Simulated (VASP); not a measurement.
# Single-point calculation, with input and output: LiCl

- system: LiCl (P6₃mc, 4 atoms in the cell)
- method: DFT, plane waves, PAW, settings varied from a PBE run (VASP 6.6.1)

The structure was built on a prototype by a generator. The geometry comes from this level: r2SCAN (a point of a series of strains).

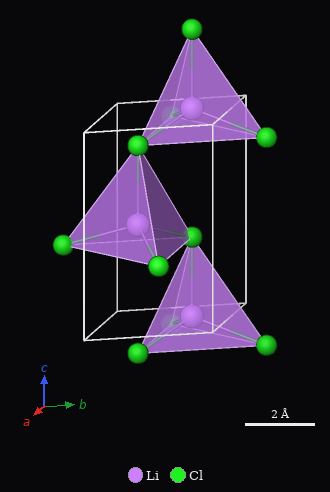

The structure as given in the input (polyhedral view of the cell of the calculation, seen slightly off an axis; polyhedra are completed across the faces of the cell). An atom can appear more than once, as a periodic image.

### Results in brief

```csv
quantity,value
outcome,converged
space group (tolerance 0.01 Å),P6₃mc (186)
electrons treated,20
free energy,−26.7086 eV
Fermi energy,−0.994 eV
band gap,6.72 eV
pressure,−0.68 GPa
largest force (length of the vector),0.002 eV/Å
hardware,"1 CPU thread, shared host"
wall time,3.6 min
peak memory,0.23 GiB
```

### Notes

Settings chosen away from the usual ones: METAGGA = MS2; GGA = null; NELM = 76.

### INCAR
```
ENCUT = 520.000000
SIGMA = 0.020000
EDIFF = 1.00e-07
PREC = Accurate
IBRION = -1
ISIF = 2
ISMEAR = -1
NBANDS = 18
NSW = 0
LASPH = .TRUE.
LCHARG = .FALSE.
LWAVE = .FALSE.
LREAL = .FALSE.
METAGGA = MS2
NELM = 76
```

### KPOINTS
```
KPOINTS created by Atomic Simulation Environment
0
Gamma
12 12 4
0 0 0
```

### POSCAR
```
Li Cl
 1.0000000000000000
     3.8941840841100865    0.0000000000286279   -0.0000000000000000
    -1.9470920420798359    3.3724623438380581    0.0000000000000000
    -0.0000000000000000   -0.0000000000000000    6.2244574210738799
 Li  Cl
   2   2
Cartesian
 -0.0000000000165285  2.2483082292349144 -0.0194643248504133
  1.9470920420467788  1.1241541146317715  3.0927643856865266
 -0.0000000000165285  2.2483082292349144  2.3536358577531180
  1.9470920420467788  1.1241541146317715  5.4658645682900575
```

Run as:
```bash
mpirun -np 1 vasp_std
```

### OSZICAR
```
N       E                     dE             d eps       ncg     rms          rms(c)
DAV:   1     0.105906236829E+03    0.10591E+03   -0.82422E+03  2052   0.997E+02
DAV:   2    -0.212543860811E+02   -0.12716E+03   -0.12285E+03  2520   0.231E+02
DAV:   3    -0.348404839864E+02   -0.13586E+02   -0.13537E+02  3504   0.640E+01
DAV:   4    -0.351958525914E+02   -0.35537E+00   -0.35418E+00  2956   0.118E+01
DAV:   5    -0.352145025283E+02   -0.18650E-01   -0.18646E-01  3174   0.219E+00    0.449E+00
DAV:   6    -0.264484561861E+02    0.87660E+01   -0.33284E+00  2100   0.166E+01    0.285E+00
DAV:   7    -0.266384377744E+02   -0.18998E+00   -0.37110E-01  3078   0.379E+00    0.188E+00
DAV:   8    -0.267054268266E+02   -0.66989E-01   -0.64258E-02  2390   0.199E+00    0.174E-01
DAV:   9    -0.267072218803E+02   -0.17951E-02   -0.21399E-03  2994   0.358E-01    0.175E-01
DAV:  10    -0.267083452162E+02   -0.11233E-02   -0.66835E-04  2294   0.189E-01    0.272E-02
DAV:  11    -0.267085492462E+02   -0.20403E-03   -0.28150E-04  2640   0.118E-01    0.118E-02
DAV:  12    -0.267085588107E+02   -0.95645E-05   -0.13582E-05  2878   0.296E-02    0.748E-03
DAV:  13    -0.267085596628E+02   -0.85209E-06   -0.17053E-06  2548   0.938E-03    0.221E-03
DAV:  14    -0.267085595988E+02    0.64023E-07   -0.25425E-07  2932   0.356E-03
   1 F= -.26708560E+02 E0= -.26708560E+02  d E =-.209157E-12
```

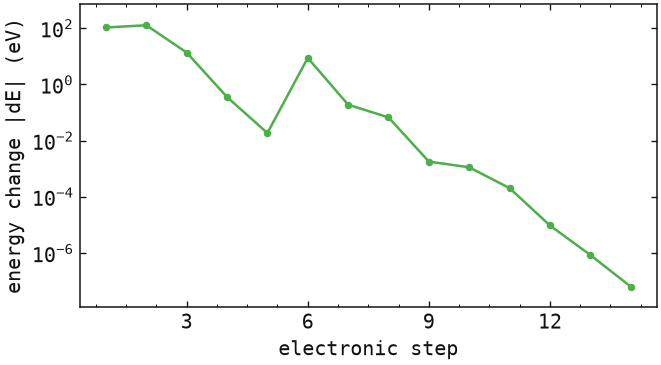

Convergence of the self-consistent field: energy change |dE| against the electronic step. It takes 14 electronic steps. The density is held fixed in the first few steps, and dE rises again when its update begins.

### Parts of OUTCAR
```
k-points           NKPTS =     57   k-points in BZ     NKDIM =     57   number of bands    NBANDS=     18

   NELECT =      20.0000    total number of electrons

   dimension x,y,z NGX =    30 NGY =   30 NGZ =   48
   dimension x,y,z NGXF=    60 NGYF=   60 NGZF=   96

  energy-cutoff  :      520.00
  volume of cell :       81.75
      direct lattice vectors                 reciprocal lattice vectors
     3.894184084  0.000000000  0.000000000     0.256793202  0.148259624  0.000000000
    -1.947092042  3.372462344  0.000000000    -0.000000000  0.296519249  0.000000000
     0.000000000  0.000000000  6.224457421     0.000000000  0.000000000  0.160656573

 k-points in reciprocal lattice and weights: KPOINTS created by Atomic Simulation Env
   0.00000000  0.00000000  0.00000000       0.002
   0.08333333 -0.00000000  0.00000000       0.010
   0.16666667 -0.00000000  0.00000000       0.010
   0.25000000  0.00000000  0.00000000       0.010
   0.33333333  0.00000000  0.00000000       0.010
   0.41666667 -0.00000000  0.00000000       0.010
   0.50000000  0.00000000  0.00000000       0.005
   0.08333333  0.08333333  0.00000000       0.010
   0.16666667  0.08333333  0.00000000       0.021
   0.25000000  0.08333333  0.00000000       0.021
   0.33333333  0.08333333  0.00000000       0.021
   0.41666667  0.08333333  0.00000000       0.021
   0.16666667  0.16666667  0.00000000       0.010
   0.25000000  0.16666667  0.00000000       0.021
   0.33333333  0.16666667  0.00000000       0.021
   0.41666667  0.16666667  0.00000000       0.010
   0.25000000  0.25000000  0.00000000       0.010
   0.33333333  0.25000000  0.00000000       0.021
   0.33333333  0.33333333  0.00000000       0.003
   0.00000000  0.00000000  0.25000000       0.003
   0.08333333 -0.00000000  0.25000000       0.021
   0.16666667 -0.00000000  0.25000000       0.021
   0.25000000  0.00000000  0.25000000       0.021
   0.33333333  0.00000000  0.25000000       0.021
   0.41666667 -0.00000000  0.25000000       0.021
   0.50000000  0.00000000  0.25000000       0.010
   0.08333333  0.08333333  0.25000000       0.021
   0.16666667  0.08333333  0.25000000       0.042
   0.25000000  0.08333333  0.25000000       0.042
   0.33333333  0.08333333  0.25000000       0.042
   0.41666667  0.08333333  0.25000000       0.042
   0.16666667  0.16666667  0.25000000       0.021
   0.25000000  0.16666667  0.25000000       0.042
   0.33333333  0.16666667  0.25000000       0.042
   0.41666667  0.16666667  0.25000000       0.021
   0.25000000  0.25000000  0.25000000       0.021
   0.33333333  0.25000000  0.25000000       0.042
   0.33333333  0.33333333  0.25000000       0.007
   0.00000000  0.00000000  0.50000000       0.002
   0.08333333 -0.00000000  0.50000000       0.010
   0.16666667 -0.00000000  0.50000000       0.010
   0.25000000  0.00000000  0.50000000       0.010
   0.33333333  0.00000000  0.50000000       0.010
   0.41666667 -0.00000000  0.50000000       0.010
   0.50000000  0.00000000  0.50000000       0.005
   0.08333333  0.08333333  0.50000000       0.010
   0.16666667  0.08333333  0.50000000       0.021
   0.25000000  0.08333333  0.50000000       0.021
   0.33333333  0.08333333  0.50000000       0.021
   0.41666667  0.08333333  0.50000000       0.021
   0.16666667  0.16666667  0.50000000       0.010
   0.25000000  0.16666667  0.50000000       0.021
   0.33333333  0.16666667  0.50000000       0.021
   0.41666667  0.16666667  0.50000000       0.010
   0.25000000  0.25000000  0.50000000       0.010
   0.33333333  0.25000000  0.50000000       0.021
   0.33333333  0.33333333  0.50000000       0.003

 E-fermi :  -0.9939

 k-point     1 :       0.0000    0.0000    0.0000
  band No.  band energies     occupation
      1     -45.2520      2.00000
      2     -45.2506      2.00000
      3     -15.0518      2.00000
      4     -14.7410      2.00000
      5      -3.5588      2.00000
      6      -1.8961      2.00000
      7      -1.8961      2.00000
      8      -1.5624      2.00000
      9      -1.5624      2.00000
     10      -1.4767      2.00000
     11       5.2446      0.00000
     12       7.5096      0.00000
     13       9.2488      0.00000
     14       9.2489      0.00000
     15       9.8268      0.00000
     16      10.1859      0.00000
     17      10.2683      0.00000
     18      10.2684      0.00000

 k-point     2 :       0.0833   -0.0000    0.0000
  band No.  band energies     occupation
      1     -45.2520      2.00000
      2     -45.2505      2.00000
      3     -15.0365      2.00000
      4     -14.7344      2.00000
      5      -3.5219      2.00000
      6      -1.9990      2.00000
      7      -1.9384      2.00000
      8      -1.6800      2.00000
      9      -1.5779      2.00000
     10      -1.4980      2.00000
     11       5.4065      0.00000
     12       7.6714      0.00000
     13       9.1847      0.00000
     14       9.3742      0.00000
     15       9.7652      0.00000
     16       9.9458      0.00000
     17      10.4160      0.00000
     18      10.4619      0.00000

 k-point     3 :       0.1667   -0.0000    0.0000
  band No.  band energies     occupation
      1     -45.2518      2.00000
      2     -45.2503      2.00000
      3     -14.9933      2.00000
      4     -14.7173      2.00000
      5      -3.4159      2.00000
      6      -2.2756      2.00000
      7      -2.0463      2.00000
      8      -1.9684      2.00000
      9      -1.6247      2.00000
     10      -1.5621      2.00000
     11       5.8212      0.00000
     12       8.0226      0.00000
     13       9.0746      0.00000
     14       9.2085      0.00000
     15       9.6683      0.00000
     16      10.1796      0.00000
     17      10.4459      0.00000
     18      10.8168      0.00000

 k-point     4 :       0.2500    0.0000    0.0000
  band No.  band energies     occupation
      1     -45.2514      2.00000
      2     -45.2502      2.00000
      3     -14.9305      2.00000
      4     -14.6962      2.00000
      5      -3.2604      2.00000
      6      -2.6312      2.00000
      7      -2.3065      2.00000
      8      -2.1808      2.00000
      9      -1.6939      2.00000
     10      -1.6697      2.00000
     11       6.3200      0.00000
     12       8.1673      0.00000
     13       8.4143      0.00000
     14       9.5264      0.00000
     15       9.8479      0.00000
     16      10.1053      0.00000
     17      10.5487      0.00000
     18      11.4038      0.00000

 k-point     5 :       0.3333    0.0000    0.0000
  band No.  band energies     occupation
      1     -45.2510      2.00000
      2     -45.2501      2.00000
      3     -14.8610      2.00000
      4     -14.6802      2.00000
      5      -3.1650      2.00000
      6      -2.8676      2.00000
      7      -2.6037      2.00000
      8      -2.3045      2.00000
      9      -1.8168      2.00000
     10      -1.7657      2.00000
     11       6.7029      0.00000
     12       7.7610      0.00000
     13       8.2149      0.00000
     14       9.7727      0.00000
     15       9.7979      0.00000
     16      10.2741      0.00000
     17      10.9349      0.00000
     18      11.9862      0.00000

 [... the levels of 51 k-points are left out ...]

 k-point    57 :       0.3333    0.3333    0.5000
  band No.  band energies     occupation
      1     -45.2503      2.00000
      2     -45.2503      2.00000
      3     -14.7051      2.00000
      4     -14.7051      2.00000
      5      -3.0079      2.00000
      6      -3.0079      2.00000
      7      -2.9133      2.00000
      8      -2.9133      2.00000
      9      -1.8995      2.00000
     10      -1.8995      2.00000
     11       7.9440      0.00000
     12       7.9440      0.00000
     13       7.9641      0.00000
     14       7.9641      0.00000
     15      11.1013      0.00000
     16      11.1013      0.00000
     17      11.7043      0.00000
     18      11.7043      0.00000

  Total       -0.3441218     -0.3441218     -0.3564209      0.0000000      0.0000000      0.0000000
  in kB       -6.7446239     -6.7446239     -6.9856794      0.0000000      0.0000000      0.0000000
  external PRESSURE =      -6.8249758 kB  Pullay stress =       0.0000000 kB

 POSITION                                       TOTAL-FORCE (eV/Angst)
 -----------------------------------------------------------------------------------
     -0.00000      2.24831      6.20499        -0.000000      0.000000      0.001565
      1.94709      1.12415      3.09276        -0.000000     -0.000000      0.001565
     -0.00000      2.24831      2.35364         0.000000      0.000000     -0.001565
      1.94709      1.12415      5.46586         0.000000     -0.000000     -0.001565
 -----------------------------------------------------------------------------------
    total drift:                                0.000000      0.000000     -0.007048

  FREE ENERGIE OF THE ION-ELECTRON SYSTEM (eV)
  ---------------------------------------------------
  free  energy   TOTEN  =       -26.7085595988 eV

  energy  without entropy=      -26.7085595988  energy(sigma->0) =      -26.70855960
```

Hardware used: one MPI rank of Intel Xeon Platinum 8488C. The machine was shared with other jobs.
